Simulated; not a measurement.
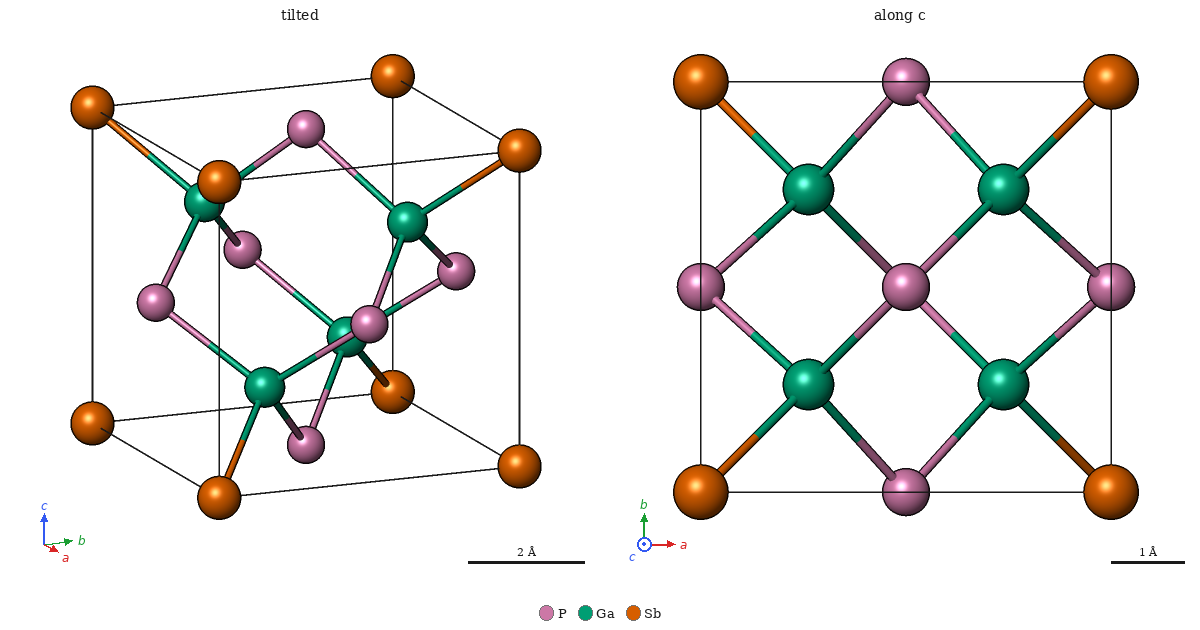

The image is a ball-and-stick drawing of a crystal, viewed slightly off an axis and along the c axis. The frame is the conventional unit cell; atoms at its boundary are shown with their periodic copies.

Ga₄SbP₃, space group P-43m (No. 215), a = 5.62 Å, b = 5.62 Å, c = 5.62 Å, α = 90.00°, β = 90.00°, γ = 90.00°.

The numbers come from an electronic-structure code, difference of finished runs, DFT, HSE06, plane waves, PAW, using wavefunction cutoff 420 eV.

**Does it come out as a metal, or with a gap?**

A semiconductor at this level, with a gap of 1.09 eV.

The initial geometry was a structure type filled with these elements by a generator (whether the compound takes this form wasn't checked). Earlier steps of the study may have refined or changed the cell and positions. The program was used for an electronic-structure calculation on it.
